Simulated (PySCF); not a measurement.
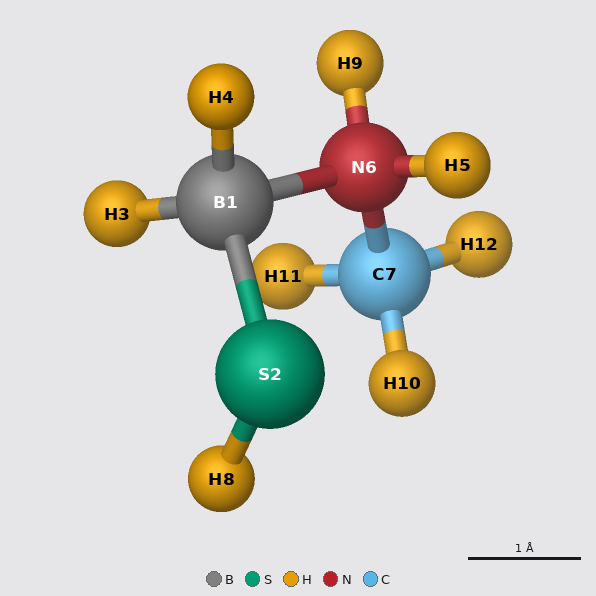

The atoms are numbered. The geometry was computed by an optimisation with PBE0-D4/def2-TZVP. No frequency run is at hand to confirm it as a minimum.

Give these bond angles: S2–B1–H3, S2–B1–H4, S2–B1–N6, H3–B1–N6, H4–B1–N6, B1–S2–H8, B1–N6–H5, B1–N6–C7, B1–N6–H9, H5–N6–C7, C7–N6–H9, N6–C7–H10, N6–C7–H11, N6–C7–H12.

```csv
angle,degrees
S2–B1–H3,114.5
S2–B1–H4,108.4
S2–B1–N6,108.4
H3–B1–N6,105.9
H4–B1–N6,104.6
B1–S2–H8,99.6
B1–N6–H5,106.9
B1–N6–C7,115.2
B1–N6–H9,107.7
H5–N6–C7,109.5
C7–N6–H9,110.1
N6–C7–H10,107.9
N6–C7–H11,108.4
N6–C7–H12,111.5
```

Cost: the PBE0-D4/def2-TZVP run behind this (12 atoms in its input) needed 5.6 min (wall time) on 4 threads of Arm Neoverse V2. The host was shared with other jobs, which can slow a run.
